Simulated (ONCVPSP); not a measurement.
# Pseudopotential generation, with input and output: Ta

System: tantalum (Ta, Z = 73), core [Kr] 4d10 4f14, reference valence 5s2 5p6 5d3 (an ion of charge +2), valence charge 13.
Method: ONCV potential, LDA (Perdew-Wang 92), non-relativistic, made with ONCVPSP 4.0.1.

**Results in brief**

- outcome: generated, with a ghost state
- cutoffs needed: 68 Ha and more than the generator's table reaches (the cutoffs at which the residual kinetic energy of the hardest occupied pseudo-wave falls to 1 and 0.1 mHa per electron)
- ghost test: GHOST(-) flagged for s at -168.0 eV; GHOST(+) flagged for p at 174.0 eV, d at 45.2 eV
- largest excitation error: -136 meV (all-electron minus pseudo) for 5s2 5p5 5d3 6s2, out of 4 test configurations
- rms error of d²Exc/dni dnj: 7.96 mHa without and 4.02 mHa with the model core
- range over which the phases arctan(r R′/R) at the test radius agree within 0.05 rad (a looser test near the poles than one of phase shifts): s: over the whole range computed; p: over the whole range computed; d: up to about 1.6 Ha; f: not judged, local potential alone
- hardware: 1 CPU thread, shared host
- wall time: 6.7 s

**Notes**

The potential has a bound ghost state, so it can't be used as it stands. Warnings of the program, in the generation or the tests: wellstate: negative energy specified for n= 6 l= 0.

**Input file**
```
# ATOM AND REFERENCE CONFIGURATION
# atsym  z   nc   nv     iexc    psfile
  Ta 73.00   10    3  -001012      upf
#
#   n    l    f
    1    0    2.00
    2    0    2.00
    2    1    6.00
    3    0    2.00
    3    1    6.00
    3    2   10.00
    4    0    2.00
    4    1    6.00
    4    2   10.00
    4    3   14.00
    5    0    2.00
    5    1    6.00
    5    2    3.00
#
# PSEUDOPOTENTIAL AND OPTIMIZATION
# lmax
    2
#
#   l,   rc,      ep,       ncon, nbas, qcut
    0    1.15    0.00    3    6    5.00
    1    2.05    0.00    4    9    5.30
    2    2.70    0.00    4    8    6.30
#
# LOCAL POTENTIAL
# lloc, lpopt,  rc(5),   dvloc0
    4    5    0.90   -1.00
#
# VANDERBILT-KLEINMAN-BYLANDER PROJECTORs
# l, nproj, debl
    0    2    0.40
    1    3    2.50
    2    2    1.10
#
# MODEL CORE CHARGE
# icmod, fcfact, rcfact
    3    5.50    1.70
#
# LOG DERIVATIVE ANALYSIS
# epsh1, epsh2, depsh
   -4.00    5.00    0.02
#
# OUTPUT GRID
# rlmax, drl
    6.00    0.01
#
# TEST CONFIGURATIONS
# ncnf
    4
# nvcnf
#   n    l    f
    4
    5    0    2.00
    5    1    6.00
    5    2    3.00
    6    0    2.00
#
    4
    5    0    2.00
    5    1    6.00
    5    2    3.00
    6    0    1.00
#
    3
    5    0    2.00
    5    1    6.00
    5    2    2.00
#
    4
    5    0    2.00
    5    1    5.00
    5    2    3.00
    6    0    2.00
#
```

The log's header says scalar-relativistic, as this program prints it for non-relativistic runs too.

Run as:
```bash
oncvpspnr.x < Ta.dat > Ta.out
```

**The program's output (extracts)**
```
ONCVPSP  (Optimized Norm-Conservinng Vanderbilt PSeudopotential)
scalar-relativistic version 4.0.1

#   n    l    f        energy (Ha)
    1    0    2.00    -2.2759203E+03
    2    0    2.00    -3.7337687E+02
    2    1    6.00    -3.5779700E+02
    3    0    2.00    -8.5206737E+01
    3    1    6.00    -7.7989303E+01
    3    2   10.00    -6.4490745E+01
    4    0    2.00    -1.7261635E+01
    4    1    6.00    -1.4268091E+01
    4    2   10.00    -8.8139986E+00
    4    3   14.00    -1.7471861E+00
    5    0    2.00    -2.7705364E+00
    5    1    6.00    -1.9225034E+00
    5    2    3.00    -7.0605039E-01

Reference configufation results
  iterations    27
  all-electron total energy (Ha)   -1.47950646D+04

Begin loop to  construct optimized pseudo wave functions
and semi-local pseudopoentials for all angular momenta

WARNING wellstate: negative energy specified for n= 6 l=  0
WARNING scattering state with energy  0.25000000
WARNING will be used for the first projector

   Wellstate for l =  0  n =  7
     eigenvalue =   0.2500
     asymptotic potential =   0.7500
     half-point radius =  4.1131

Calculating optimized projector #   1

 for l=   0

    Fraction of norm inside rc  0.480499
    Optimizing pswf for qcut=   5.00 a_B^-1,  ecut=  12.51 Ha
    Residual kinetic energy error=  4.33D-02 Ha

    Energy error per electron        Cutoff
         Ha          eV             Ha
         0.01000     0.27211       31.13
         0.00100     0.02721       67.91

Calculating optimized projector #   2

 for l=   0

    Fraction of norm inside rc  0.032088
    Optimizing pswf for qcut=   5.00 a_B^-1,  ecut=  12.51 Ha
    Residual kinetic energy error=  9.91D-03 Ha

    Energy error per electron        Cutoff
         Ha          eV             Ha
         0.01000     0.27211       12.48
         0.00100     0.02721       31.89
         0.00010     0.00272       95.22
         0.00001     0.00027      160.68

   Wellstate for l =  1  n =  7
     eigenvalue =   0.5775
     asymptotic potential =   1.0775
     half-point radius =  4.0847

   Wellstate for l =  1  n =  8
     eigenvalue =   3.0775
     asymptotic potential =   3.5775
     half-point radius =  3.4461

Calculating optimized projector #   1

 for l=   1

    Fraction of norm inside rc  0.922963
    Optimizing pswf for qcut=   5.31 a_B^-1,  ecut=  14.08 Ha
    Residual kinetic energy error=  2.52D-06 Ha

    Energy error per electron        Cutoff
         Ha          eV             Ha
         0.01000     0.27211        7.76
         0.00100     0.02721        9.98
         0.00010     0.00272       11.67
         0.00001     0.00027       13.46

Calculating optimized projector #   2

 for l=   1

    Fraction of norm inside rc  0.090964
    Optimizing pswf for qcut=   5.31 a_B^-1,  ecut=  14.08 Ha
    Residual kinetic energy error=  3.66D-05 Ha

    Energy error per electron        Cutoff
         Ha          eV             Ha
         0.01000     0.27211        6.77
         0.00100     0.02721        8.90
         0.00010     0.00272       11.29
         0.00001     0.00027       40.39

Calculating optimized projector #   3

 for l=   1

    Fraction of norm inside rc  0.098588
    Optimizing pswf for qcut=   5.31 a_B^-1,  ecut=  14.08 Ha
    Residual kinetic energy error=  1.47D-04 Ha

    Energy error per electron        Cutoff
         Ha          eV             Ha
         0.01000     0.27211        8.21
         0.00100     0.02721        9.55
         0.00010     0.00272       15.76
         0.00001     0.00027       42.85

   Wellstate for l =  2  n =  7
     eigenvalue =   0.3939
     asymptotic potential =   0.8939
     half-point radius =  6.1591

Calculating optimized projector #   1

 for l=   2

    Fraction of norm inside rc  0.842164
    Optimizing pswf for qcut=   6.29 a_B^-1,  ecut=  19.81 Ha
    Residual kinetic energy error=  2.50D-08 Ha

    Energy error per electron        Cutoff
         Ha          eV             Ha
         0.01000     0.27211        9.19
         0.00100     0.02721       12.02
         0.00010     0.00272       14.28
         0.00001     0.00027       16.09

Calculating optimized projector #   2

 for l=   2

    Fraction of norm inside rc  0.121198
    Optimizing pswf for qcut=   6.29 a_B^-1,  ecut=  19.81 Ha
    Residual kinetic energy error=  5.82D-08 Ha

    Energy error per electron        Cutoff
         Ha          eV             Ha
         0.01000     0.27211        8.56
         0.00100     0.02721       11.72
         0.00010     0.00272       14.28
         0.00001     0.00027       16.30

Construct Vanderbilt / Kleinmman-Bylander projectors

B matrix Hermiticity error, ll=   0
   1   2    6.6102E-08

  Orthonormal projector coefficients  2.4077E+01  3.6998E+00

B matrix Hermiticity error, ll=   1
   1   2   -1.3446E-08
   1   3    3.5038E-08
   2   3    1.5683E-08

  Orthonormal projector coefficients  1.6726E+01  2.8155E+00  5.2750E-01

B matrix Hermiticity error, ll=   2
   1   2   -5.2905E-09

  Orthonormal projector coefficients  5.5492E+00 -2.8268E+00

Model core correction analysis
  based on d2Exc/dn_idn_j

d2excae - all-electron derivatives

   -2.435361D-02   -2.272606D-02   -1.392265D-02
   -2.272607D-02   -2.238052D-02   -1.620766D-02
   -1.392254D-02   -1.620735D-02   -2.109665D-02

d2excps - pseudofunction derivatives with no core correction

   -3.811604D-02   -3.376041D-02   -1.809182D-02
   -3.376090D-02   -3.119055D-02   -1.930719D-02
   -1.809212D-02   -1.930702D-02   -2.334062D-02

rms 2nd derivative error    7.955174E-03

rmatch, rhocmatch    0.9950    8.0968

Teter function model core charge with specified parameters

d2excps - pseudofunction derivatives with core correction

   -1.982817D-02   -1.786271D-02   -1.104496D-02
   -1.786273D-02   -1.698302D-02   -1.262018D-02
   -1.104481D-02   -1.261982D-02   -1.864638D-02

rms 2nd derivative error    4.016958E-03

Pseudoatom total energy  -55.728276

Diagnostic tests using Vanderbilt-Kleinman-Bylander pseudopotentials
  1 or more projectors used as specified by nproj input data

   l    rcore       rmatch      e in        delta e   norm test  slope test

   0   1.1555383   1.1906230  -2.7705364   0.0001919   0.9999896   1.0003245
   0   1.1555383   1.1906230   0.2500000   0.0004460   1.0000171   1.0000171

   1   2.0520621   2.1143672  -1.9225034   0.0000001   1.0000002   1.0000003
   1   2.0520621   2.1143672   0.5774966   0.0000000   1.0000000   1.0000000
   1   2.0520621   2.1143672   3.0774966   0.0000000   1.0000000   1.0000000

   2   2.7020763   2.7841172  -0.7060504  -0.0000000   1.0000000   0.9999999
   2   2.7020763   2.7841172   0.3939496   0.0000000   1.0000000   1.0000000

 Testing for bound ghosts
   n   l    E NL Schr. Eq   E Basis Diag.   E Cutoff

       0                       -6.172426     93.94  WARNING - GHOST(-)
   1   0       -2.770344       -2.769213     93.94

   2   1       -1.922503       -1.922502    119.14

   3   2       -0.706050       -0.706018     47.30

 Testing for highly-localized positive-energy ghosts
       l    <radius>/rc     E Basis Diag.   E Cutoff

       1        0.745438        6.396213    119.14  WARNING - GHOST(+)

       2        0.361875        1.661879     47.30  WARNING - GHOST(+)

Test configuration 0

   n   l     f        eae           eps        diff
   1   0  2.0000-2275.92027156
   2   0  2.0000 -373.37687222
   2   1  6.0000 -357.79700202
   3   0  2.0000  -85.20673662
   3   1  6.0000  -77.98930341
   3   2 10.0000  -64.49074502
   4   0  2.0000  -17.26163505
   4   1  6.0000  -14.26809144
   4   2 10.0000   -8.81399858
   4   3 14.0000   -1.74718610
   5   0  2.0000   -2.77053636   -2.77034445    1.92D-04
   5   1  6.0000   -1.92250343   -1.92250331    1.22D-07
   5   2  3.0000   -0.70605039   -0.70605041   -2.17D-08

    Total energies and differences
      AE_ref= -1.47950646D+04  AE_tst= -1.47950646D+04  dif=  0.00D+00
      PS_ref= -5.57282758D+01  PS_tst= -5.57282758D+01  dif= -4.26D-14
      PSP excitation error=  4.26D-14

Test configuration 1

   n   l     f        eae           eps        diff
   1   0  2.0000-2275.36888024
   2   0  2.0000 -372.82845951
   2   1  6.0000 -357.24838310
   3   0  2.0000  -84.65832417
   3   1  6.0000  -77.44086942
   3   2 10.0000  -63.94246100
   4   0  2.0000  -16.71317104
   4   1  6.0000  -13.71966009
   4   2 10.0000   -8.26569578
   4   3 14.0000   -1.19918964
   5   0  2.0000   -2.22365294   -2.22297954    6.73D-04
   5   1  6.0000   -1.37639163   -1.37593288    4.59D-04
   5   2  3.0000   -0.18240518   -0.18250003   -9.48D-05
   6   0  2.0000   -0.17486899   -0.17481124    5.77D-05

    Total energies and differences
      AE_ref= -1.47950646D+04  AE_tst= -1.47958474D+04  dif= -7.83D-01
      PS_ref= -5.57282758D+01  PS_tst= -5.65108786D+01  dif= -7.83D-01
      PSP excitation error= -1.17D-04

Test configuration 2

   n   l     f        eae           eps        diff
   1   0  2.0000-2275.62502157
   2   0  2.0000 -373.08340764
   2   1  6.0000 -357.50340760
   3   0  2.0000  -84.91336925
   3   1  6.0000  -77.69591913
   3   2 10.0000  -64.19743308
   4   0  2.0000  -16.96824302
   4   1  6.0000  -13.97471821
   4   2 10.0000   -8.52070137
   4   3 14.0000   -1.45411058
   5   0  2.0000   -2.47847239   -2.47790886    5.64D-04
   5   1  6.0000   -1.63117499   -1.63080469    3.70D-04
   5   2  3.0000   -0.42868024   -0.42868527   -5.04D-06
   6   0  1.0000   -0.38850854   -0.38844139    6.72D-05

    Total energies and differences
      AE_ref= -1.47950646D+04  AE_tst= -1.47955677D+04  dif= -5.03D-01
      PS_ref= -5.57282758D+01  PS_tst= -5.62313189D+01  dif= -5.03D-01
      PSP excitation error= -5.17D-05

Test configuration 3

   n   l     f        eae           eps        diff
   1   0  2.0000-2276.39525899
   2   0  2.0000 -373.85370424
   2   1  6.0000 -358.27391545
   3   0  2.0000  -85.68033755
   3   1  6.0000  -78.46302217
   3   2 10.0000  -64.96513773
   4   0  2.0000  -17.73513846
   4   1  6.0000  -14.74164213
   4   2 10.0000   -9.28765726
   4   3 14.0000   -2.21967664
   5   0  2.0000   -3.23153918   -3.23390189   -2.36D-03
   5   1  6.0000   -2.37483928   -2.37782853   -2.99D-03
   5   2  2.0000   -1.11242657   -1.11441329   -1.99D-03

    Total energies and differences
      AE_ref= -1.47950646D+04  AE_tst= -1.47941594D+04  dif=  9.05D-01
      PS_ref= -5.57282758D+01  PS_tst= -5.48221548D+01  dif=  9.06D-01
      PSP excitation error= -8.51D-04

Test configuration 4

   n   l     f        eae           eps        diff
   1   0  2.0000-2275.86827872
   2   0  2.0000 -373.31386412
   2   1  6.0000 -357.73588728
   3   0  2.0000  -85.13688509
   3   1  6.0000  -77.91987794
   3   2 10.0000  -64.42178686
   4   0  2.0000  -17.19327811
   4   1  6.0000  -14.19981282
   4   2 10.0000   -8.74552117
   4   3 14.0000   -1.67491407
   5   0  2.0000   -2.66694310   -2.67698092   -1.00D-02
   5   1  5.0000   -1.80581106   -1.81662924   -1.08D-02
   5   2  3.0000   -0.54869895   -0.55063491   -1.94D-03
   6   0  2.0000   -0.43750288   -0.43779131   -2.88D-04

    Total energies and differences
      AE_ref= -1.47950646D+04  AE_tst= -1.47942626D+04  dif=  8.02D-01
      PS_ref= -5.57282758D+01  PS_tst= -5.49212312D+01  dif=  8.07D-01
      PSP excitation error= -4.98D-03
```

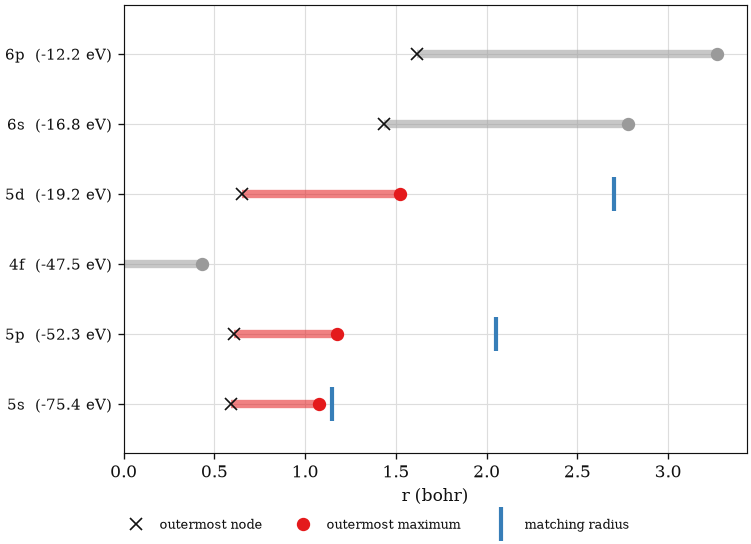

Figure 1. Outer shells of the all-electron reference atom: each bar runs from the outermost node (or the nucleus) to the outermost maximum of u(r); the tick is the radius chosen for the pseudo-wave. Shells without a tick have no pseudo-wave of their own. Levels, nodes and maxima are from ld1.x, non-relativistic.

- Radii against the shells: 5s: 1.15 bohr, outside the maximum; 5p: 2.05 bohr, outside the maximum; 5d: 2.70 bohr, outside the maximum.

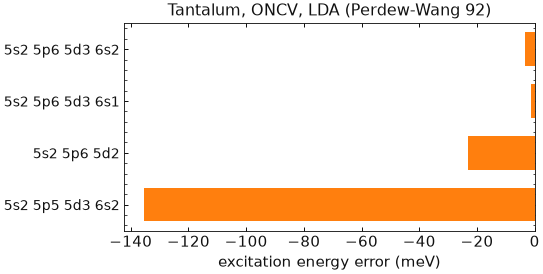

Figure 2. Errors, all-electron minus pseudo, of the energies of valence configurations relative to the unpolarised reference 5s2 5p6 5d3.

- Worst configuration: 5s2 5p5 5d3 6s2 (charge +1): the error is -136 meV on an all-electron energy of +21.83 eV relative to the reference, or 0.62 %.
- Configurations within 10 meV and within 50 meV: 2 and 3 of 4.
- Errors in meV: 5s2 5p6 5d3 6s2: -3.2; 5s2 5p6 5d3 6s1: -1.4; 5s2 5p6 5d2: -23; 5s2 5p5 5d3 6s2: -136. The potential isn't sound: its ghost test gives GHOST(-) flagged for s at -168.0 eV; GHOST(+) flagged for p at 174.0 eV, d at 45.2 eV.

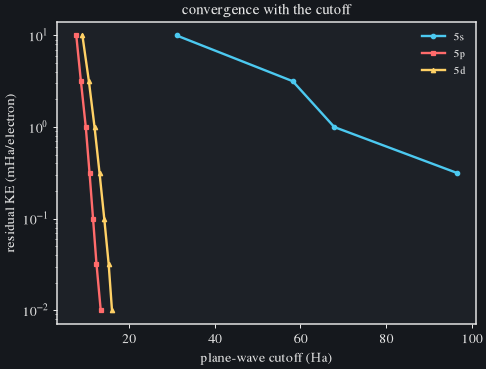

Figure 3. Residual kinetic energy of the pseudo-waves (the first of each channel, and further valence shells) beyond the plane-wave cutoff, as the generator prints it.

- Cutoffs for 1 mHa per electron: 5s: 68 Ha; 5d: 12 Ha; 5p: 10.0 Ha.
- Cutoffs for the occupied states: 68 Ha for 1 mHa and more than the generator's table reaches for 0.1 mHa per electron. The first is set by 5s.
- Hardest wave at 1 mHa per electron: 5s, with rc = 1.15 bohr and qcut = 5 1/bohr. The optimisation minimises, but can't always remove, the kinetic energy above qcut²/2 = 12.5 Ha, and a larger rc would as a rule soften the wave at some cost in transferability.

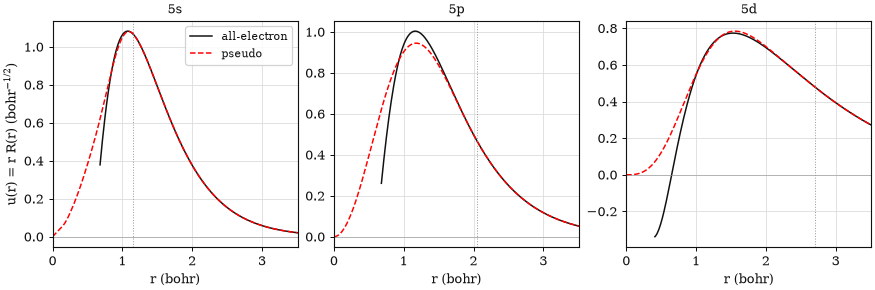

Figure 4. Partial waves u(r) = r R(r), all-electron (solid) and pseudo (dashed). Dotted lines mark the matching radii. The innermost oscillations of some all-electron curves aren't drawn. Pseudo-waves: 5s has no node; 5p has no node; 5d has no node.
